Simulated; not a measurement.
```xyz
10

C    -0.3610   -0.3470   -3.7592
O     0.4849   -0.1589   -4.4740
Si   -0.2432   -0.0747   -0.1111
Si    0.2088    0.2001    2.1677
H    -0.0029    1.2016   -0.8372
H     0.6457   -1.1204   -0.6857
H    -1.6580   -0.4831   -0.3137
H    -0.6742    1.2482    2.7468
H     1.6252    0.6089    2.3681
H    -0.0253   -1.0746    2.8982
```

Geometry: PBE0-D4/def2-TZVP.

These are results of RKS PBE0-D4/def2-TZVPPD, not measurements.

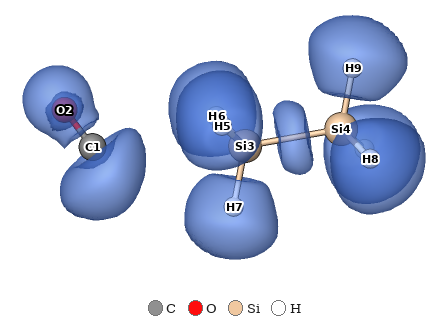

CO···H₆Si₂ (SMILES [C-]#[O+].[SiH3][SiH3]). Isosurface of the ELF at 0.75 (blue), seen across its widest extent. Only the valence region is drawn (cores and ρ < 0.01 e/Å³ removed).

Describe the localisation domains.

Answer. At this value the surface marks out one region between bonded Si–Si atoms (shared pairs), six regions around hydrogen nuclei, one region on O in which the atom's valence shell and bonds are merged and one lobe on C, pointing away from the bonds (lone pairs).

Values along some short contacts:
C1···Si3 (3.66 Å): the ELF dips to about 0 between them (a non-bonded, intermolecular contact). C–O (1.12 Å): the ELF peaks at about 0.85 between the atoms: a short, multiple covalent bond.

Timing: the PBE0-D4/def2-TZVPPD run behind this (10 atoms in its input) took 3.2 s on 4 threads of Arm Neoverse V1. The command was `dft run in.yaml --threads 4 --pin off --events-out ev --progress --plain --max-ram 9574MiB`. The host was shared with other jobs. The program was a development build.
